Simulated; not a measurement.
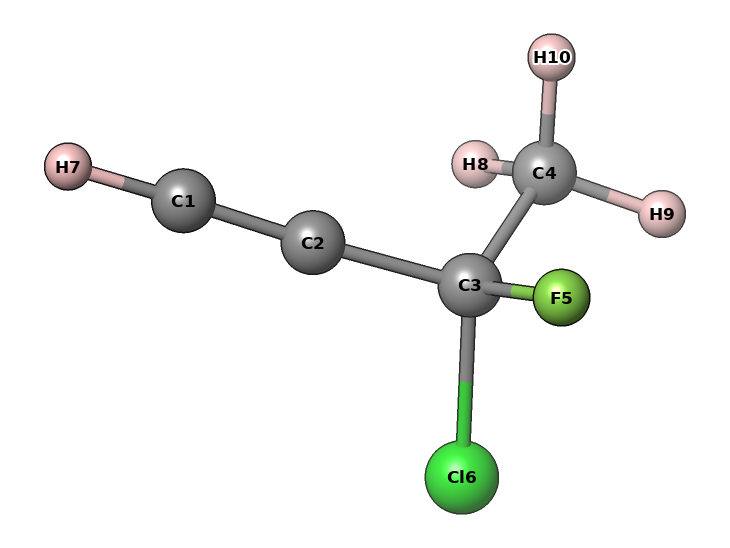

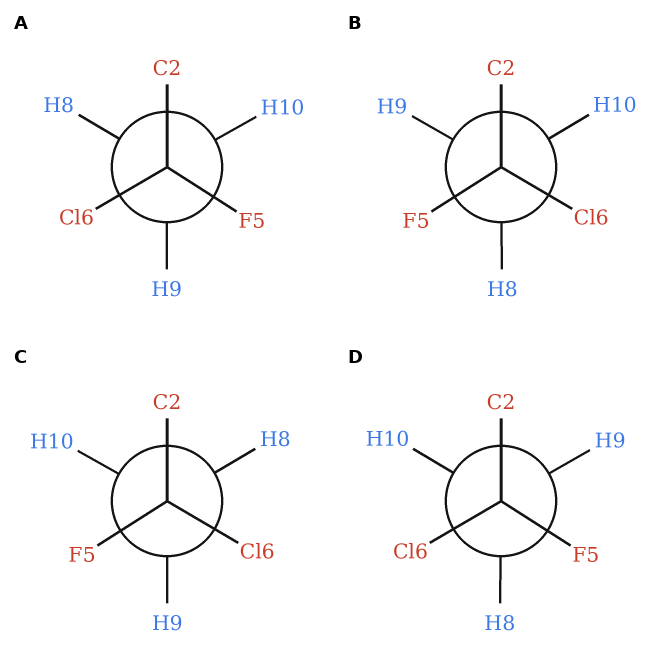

Atoms fade into the background with distance from the viewer. Bonds that would overlap in a projection are set slightly apart. Computed geometry: PBE-D4/def2-SVP optimisation. No frequency run is at hand to confirm it as a minimum.

Question: Which Newman projection shows the view along C3–C4, with C3 in front?

Answer: A. The torsion angle Cl6–C3–C4–H8 is 61°, synclinal (gauche).

The calculation behind this (10 atoms in its input) needed 8.5 s of wall time on 4 threads of Arm Neoverse V1. The host was shared with other jobs. The program was a development build.
